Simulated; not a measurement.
# BFH2O: what the fields show

Input file:

```
crystal:
  periodic: [false, false, false]
  atoms:
    - { symbol: B, position_ang: [0.0, 0.0, 0.0] }
    - { symbol: F, position_ang: [0.0, 0.0, 1.32] }
    - { symbol: H, position_ang: [1.0305, 0.0, -0.595] }
    - { symbol: O, position_ang: [-1.2211, 0.0, -0.705] }
    - { symbol: H, position_ang: [-1.7308, -0.8467, -0.4965] }
basis:
  gaussian: { orbitals: "6-31G*" }
hamiltonian:
  xc: revpbe
relax:
  f_tol: 0.02
  max_steps: 40
output:
  orbitals: {}
```

Command:

```sh
dft run input.yaml --threads 1 --pin off --max-ram 2048MiB --backend cpu --events-out ev --progress --plain --runs-dir out
```

The fields are those of the relaxed geometry.

Theory: RKS revPBE/6-31G*.

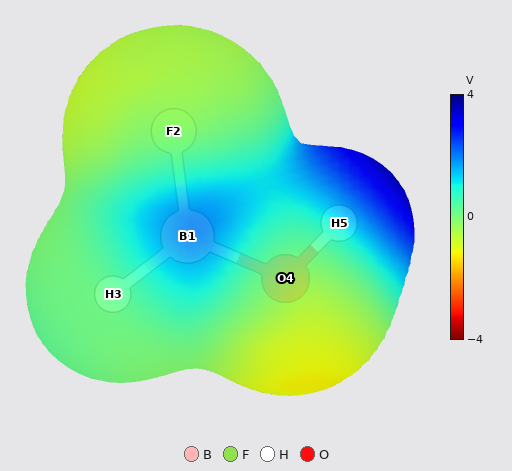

Figure 1. The molecular electrostatic potential painted on the density surface at 0.004 e/bohr³, seen across its widest extent; the colour scale runs from red (negative) to blue (positive).

Question: Describe the electrostatic potential map.

Answer: The most negative region (about −1.2 V) lies over O4, the most positive (about +3.5 V) over H5. O4 is a likely acceptor of a hydrogen bond.

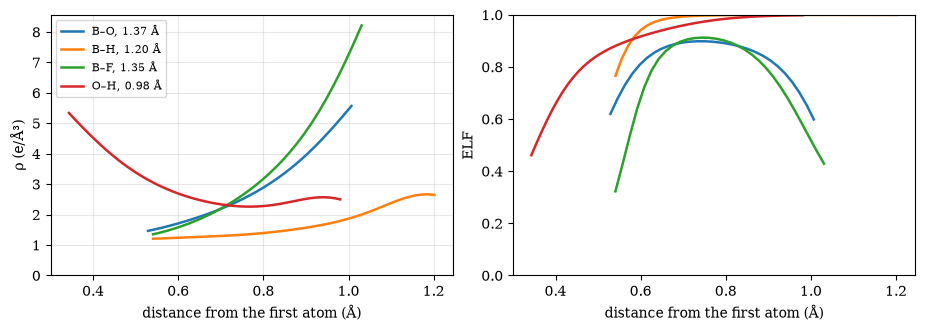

Figure 2. Total electron density and electron localisation function along straight lines between neighbouring atoms. The curves leave out the atomic cores.

Question: What can be read from the curves?

Answer: B–O (1.37 Å): ρ at the midpoint is about 2.1 e/Å³; the ELF peaks at about 0.90 between the atoms; a polar covalent bond.
B–H (1.20 Å): ρ at the midpoint is about 1.2 e/Å³; the ELF climbs to about 1 towards the hydrogen, as it does in any bond to H; an ordinary covalent bond to hydrogen.
B–F (1.35 Å): the density is about 2 e/Å³ at the midpoint; the ELF peaks at about 0.90 between the atoms (a polar covalent bond).
O–H (0.98 Å): ρ at the midpoint is about 3.5 e/Å³; the ELF climbs to about 1 towards the hydrogen (an ordinary covalent bond to hydrogen).

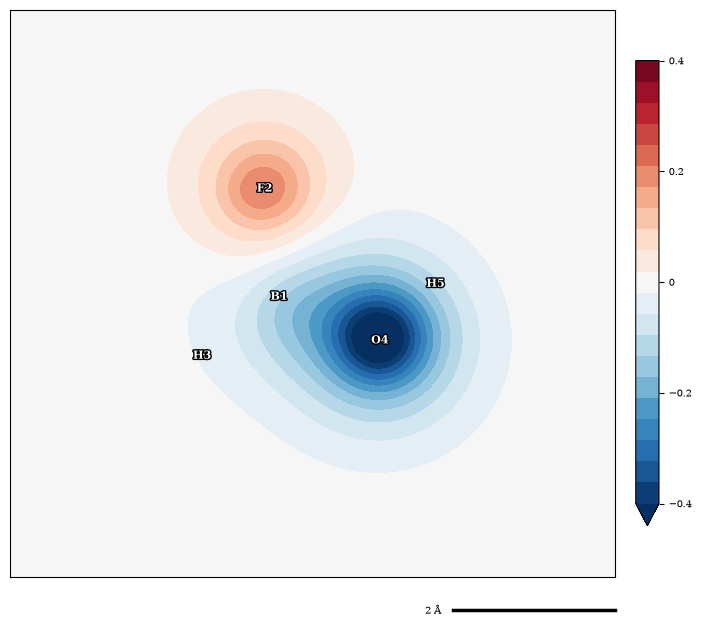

Figure 3. The HOMO on a plane 0.8 Å above the molecular plane (values in Å⁻³ᐟ²; the overall sign is arbitrary).

Question: Describe this orbital and give its energy.

Answer: By Hirshfeld shares it lies mainly on O4 (about 70 %) and F2 (about 15 %); it changes sign across the molecular plane (π type); π-antibonding (a node) across B1–F2. Its energy is −8.24 eV.

The revPBE/6-31G* relaxation behind this (5 atoms in its input) took 8.8 s of wall time on one thread of Arm Neoverse V2, with a peak memory of 0.07 GiB. The host was shared, and the program was a development build.
